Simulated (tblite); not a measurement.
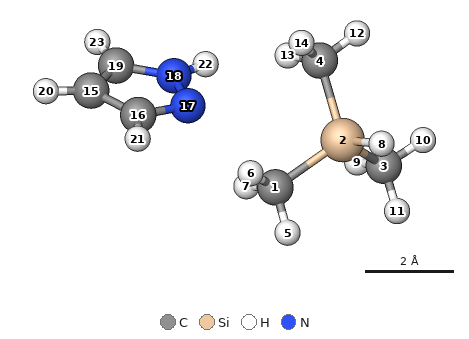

Figure 1. The starting structure (ball-and-stick view, seen at a tilt; atoms are numbered from 1 in the order of the input). Bond lengths as drawn: C–C 1.37 to 1.40 Å, C–H 1.07 to 1.09 Å, C–N 1.32 to 1.35 Å, C–Si 1.90 to 1.91 Å, H–N 1.01 Å, H–Si 1.47 Å and N–N 1.33 Å.

# Molecular dynamics of C6H14N2Si

C6H14N2Si, SMILES C[SiH](C)C.c1cn[nH]c1, computed with GFN2-xTB Langevin dynamics, gas phase (tblite 0.8.0).

Input file:
```
{"job": {"kind": "md", "xc": "GFN2-xTB", "basis": "xTB", "temperature": 100.0, "steps": 2000}, "charge": 0, "multiplicity": 1, "parts": [{"atoms": "0-13", "charge": 0, "multiplicity": 1}, {"atoms": "14-22", "charge": 0, "multiplicity": 1}]}
C     -1.826946     0.275589     0.717788
Si    -0.189809    -0.466766     0.097730
C      0.186076     0.184406    -1.652698
C      1.230309     0.028181     1.273555
H     -2.651966    -0.016789     0.075035
H     -2.059726    -0.065218     1.722709
H     -1.798929     1.362814     0.732838
H     -0.273844    -1.936679     0.060130
H      0.289307     1.265786    -1.667878
H      1.106700    -0.236293    -2.045702
H     -0.610882    -0.075101    -2.342959
H      2.191496    -0.288959     0.880161
H      1.284130     1.104656     1.419681
H      1.111859    -0.444241     2.244853
C     -2.281161     1.272911     5.763233
C     -2.547391     0.062232     5.106897
N     -1.699830    -0.134554     4.117117
N     -0.892429     0.921172     4.119069
C     -1.203527     1.799466     5.092547
H     -2.801732     1.691549     6.599097
H     -3.311829    -0.658382     5.317810
H     -0.163808     0.988049     3.425383
H     -0.653764     2.707282     5.237462
```

The first line tells a small driver script what to run in tblite; the rest is the geometry in Å.

Run on 1 CPU thread, shared host.

Command:
```bash
OMP_NUM_THREADS=1 python <driver script> task.json out
```

Output:
```
t/fs     T/K      E/eV
    0.0   143.0   -748.71621
   75.0    81.3   -748.49626
  150.0    92.2   -748.41466
  225.0    92.6   -748.43011
  300.0    94.1   -748.43050
  375.0    95.5   -748.49400
  450.0   128.9   -748.50333
  525.0    79.0   -748.50781
  600.0   102.4   -748.55319
  675.0    92.9   -748.45931
  750.0   116.9   -748.39781
  825.0   111.1   -748.49873
  900.0   112.0   -748.43931
  975.0   118.1   -748.42644
```

Trajectory as extended XYZ (Å, eV, eV/Å), 4 of the 14 frames kept, from step=0 to step=1950:
```
23
Properties=species:S:1:pos:R:3:forces:R:3 step=0 time_fs=0.0 energy=-748.71621 temperature=143.0
C    -1.0631   -0.1305   -1.2950    0.0040   0.0000   0.0010
Si    0.5740   -0.8729   -1.9150   -0.0020  -0.0070   0.0120
C     0.9499   -0.2217   -3.6655    0.0000   0.0050   0.0060
C     1.9941   -0.3780   -0.7392    0.0010   0.0000  -0.0050
H    -1.8882   -0.4229   -1.9377    0.0030   0.0030  -0.0010
H    -1.2959   -0.4714   -0.2901    0.0050  -0.0080   0.0010
H    -1.0351    0.9567   -1.2799    0.0010  -0.0050   0.0030
H     0.4900   -2.3428   -1.9526   -0.0040  -0.0020   0.0000
H     1.0531    0.8597   -3.6807    0.0020   0.0110   0.0060
H     1.8705   -0.6424   -4.0585    0.0060  -0.0030   0.0070
H     0.1529   -0.4812   -4.3557   -0.0020  -0.0010  -0.0010
H     2.9553   -0.6951   -1.1326    0.0000   0.0010  -0.0040
H     2.0479    0.6985   -0.5931   -0.0040   0.0000  -0.0040
H     1.8757   -0.8504    0.2321   -0.0040  -0.0020  -0.0070
C    -1.5173    0.8668    3.7505   -0.0050   0.0020   0.0090
C    -1.7836   -0.3439    3.0941    0.0060  -0.0060   0.0010
N    -0.9360   -0.5407    2.1043   -0.0070   0.0010  -0.0110
N    -0.1286    0.5150    2.1063   -0.0020   0.0020  -0.0120
C    -0.4397    1.3933    3.0798    0.0090   0.0040   0.0030
H    -2.0379    1.2854    4.5863   -0.0060   0.0030   0.0060
H    -2.5480   -1.0645    3.3050    0.0010   0.0010   0.0000
H     0.6000    0.5819    1.4126   -0.0050  -0.0010  -0.0060
H     0.1100    2.3011    3.2247    0.0030   0.0030  -0.0030
23
Properties=species:S:1:pos:R:3:forces:R:3 step=600 time_fs=300.0 energy=-748.43050 temperature=94.1
C    -0.7495   -0.2472   -1.3519   -1.3010  -0.1900  -0.9870
Si    0.9625   -0.7047   -1.9438    1.1040  -0.0770   0.1960
C     1.5008    0.0988   -3.5831    0.0930   0.9840  -0.1260
C     2.2204   -0.1091   -0.5688   -0.6960   0.0260  -0.7010
H    -1.5149   -0.7500   -1.9875    0.5020   0.3510   0.2530
H    -0.9605   -0.6032   -0.3680    0.0440  -0.0550   0.7150
H    -0.9925    0.8092   -1.3980    0.1380   0.0830   0.0560
H     1.0201   -2.1842   -2.0421    0.0630   0.1580  -0.0460
H     1.5559    1.2106   -3.5042   -0.0090  -0.7760   0.0890
H     2.4956   -0.2431   -3.8347    0.2170  -0.0130   0.0020
H     0.8947   -0.0865   -4.4630   -0.2710  -0.2300   0.1730
H     3.2314   -0.4878   -0.6587    0.0310   0.2040  -0.3340
H     2.2218    0.9990   -0.5353    0.1340  -0.7950   0.2630
H     1.8416   -0.5563    0.3369   -0.0720   0.3640   0.4750
C    -0.9652    0.3609    4.1396   -0.8560  -0.9940   0.4550
C    -1.6628   -0.3699    3.1349   -0.2290   0.0360   0.3910
N    -1.2196   -0.0001    1.9499   -0.0510  -0.2110  -0.1770
N    -0.2559    0.9052    2.1537   -0.4280  -0.5560  -0.6180
C    -0.0643    1.1115    3.4543    0.6640   1.1260   0.8590
H    -1.0962    0.3488    5.2190    0.0180  -0.1740  -0.5570
H    -2.4687   -1.1314    3.2243    0.9320   0.9360  -0.0550
H     0.1993    1.2992    1.3447    0.0900  -0.0040   0.1140
H     0.6408    1.8147    3.8843   -0.1170  -0.1960  -0.4380
23
Properties=species:S:1:pos:R:3:forces:R:3 step=1350 time_fs=675.0 energy=-748.45931 temperature=92.9
C    -0.8674   -0.3251   -1.7152    1.1400  -0.0150   0.3240
Si    0.9794   -0.5706   -2.1170   -0.3060   0.2380  -0.3790
C     1.3759    0.4026   -3.7193    0.6000   0.5590   1.0550
C     2.1069    0.1809   -0.8105   -0.5650  -0.1640   0.6390
H    -1.4163   -0.6664   -2.5486   -0.8020  -0.0760  -0.7890
H    -1.1377   -0.9225   -0.8788   -0.2640  -0.5330   0.6810
H    -1.1272    0.6806   -1.4438   -0.1130   0.4190  -0.2320
H     1.3483   -2.0077   -2.2321   -0.1420   0.2410  -0.0590
H     1.0614    1.4525   -3.7133    0.0260  -0.2940   0.2330
H     2.4598    0.4025   -3.8433   -0.1520  -0.0100  -0.2390
H     0.9162   -0.0425   -4.5513   -0.3850  -0.5810  -1.0710
H     3.0930   -0.1622   -0.9983    0.8610  -0.2050   0.0730
H     2.1245    1.2446   -0.7837    0.0250   0.8560  -0.3530
H     1.8178   -0.0920    0.1973    0.0940  -0.4270   0.1230
C    -1.0479    0.3938    3.7181    0.7580   0.0650   0.4650
C    -1.8856   -0.2314    2.7930    0.9960   0.6160  -0.1550
N    -1.4735    0.0555    1.5774   -0.7740  -0.4440  -0.7220
N    -0.4222    0.8259    1.6885    0.6080   0.3090   0.1280
C    -0.0752    1.0413    2.9771   -0.0910   0.2380   0.0320
H    -1.0653    0.3415    4.7857   -0.1540  -0.0350   0.1080
H    -2.6765   -0.9001    2.9276   -0.8510  -0.4600   0.2580
H     0.0089    1.1580    0.8403    0.1510   0.0360   0.0430
H     0.8063    1.6213    3.2607   -0.6610  -0.3320  -0.1610
23
Properties=species:S:1:pos:R:3:forces:R:3 step=1950 time_fs=975.0 energy=-748.42644 temperature=118.1
C    -0.9730   -0.1331   -1.9264   -0.8960   1.3450  -1.0560
Si    0.7057   -0.9516   -2.0765    0.4130  -0.0250   0.5960
C     1.4190   -0.5503   -3.7850    0.0220   0.0720   0.2970
C     1.8754   -0.2565   -0.7016    0.4350  -0.7280  -0.2140
H    -1.5536   -0.2848   -2.8552    0.2700  -0.1930   0.3110
H    -1.6329   -0.4390   -1.1345    0.1230  -0.1090   0.4290
H    -0.8968    0.9790   -1.8936    0.0880  -0.7080   0.2770
H     0.5247   -2.3882   -1.9166    0.0660  -0.3220   0.0430
H     1.6138    0.5220   -3.8110    0.2060  -0.1440  -0.2320
H     2.3556   -1.1069   -3.9448   -0.5770   0.3500  -0.2890
H     0.6533   -0.7581   -4.5352    0.5180  -0.1350  -0.0630
H     2.9430   -0.2783   -1.0313   -0.8930  -0.0470   0.4000
H     1.6160    0.7739   -0.5111    0.0750   0.2010   0.1690
H     1.7810   -0.8465    0.2348    0.1830   0.4660  -0.6350
C    -1.6081    0.6838    3.7014   -0.4980   0.5130  -0.2260
C    -2.5027    0.5812    2.5946    1.3800   0.0910   1.1470
N    -1.7923    0.4852    1.4956   -0.6860   0.1170  -0.4340
N    -0.5282    0.5816    1.8483    0.1300  -0.0760  -0.3870
C    -0.3394    0.7370    3.1669   -1.2810  -0.5140   0.0060
H    -1.8805    0.8015    4.7259   -0.0420  -0.0220   0.1830
H    -3.5583    0.6423    2.6317   -0.4120  -0.2270  -0.1680
H     0.1168    0.4602    1.1022    0.7410   0.0320  -0.3370
H     0.6010    0.8013    3.6328    0.6350   0.0620   0.1830
```

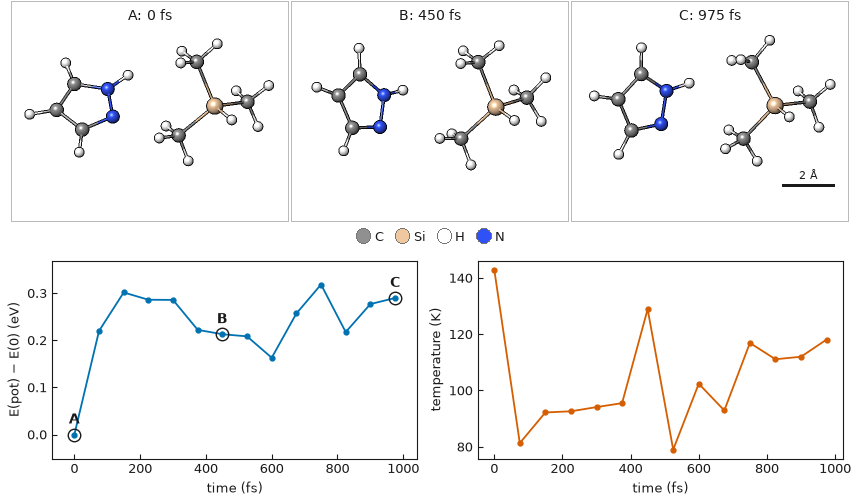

Figure 2. Frames of the molecular dynamics (ball-and-stick, seen at a tilt) above the curves, on which the letters mark them. The trajectory kept here has 14 frames over 975 fs. The temperature starts at 143 K, ranges from 79 to 143 K and averages 105 K over the second half. The potential energy ends 0.290 eV above its first value. After an unweighted best fit of the last frame on the first, the root-mean-square displacement is 0.70 Å, and H23 has moved furthest (1.52 Å).

Results in brief:

```json
{"quantity": "outcome", "value": "finished"}
{"quantity": "mean temperature over the second half", "value": "105 K"}
{"quantity": "trajectory", "value": "14 frames kept, 975 fs"}
{"quantity": "wall time", "value": "12 s"}
{"quantity": "peak memory", "value": "0.27 GiB"}
```

Hardware: one thread of AMD EPYC 9R05. The machine was shared with other jobs.
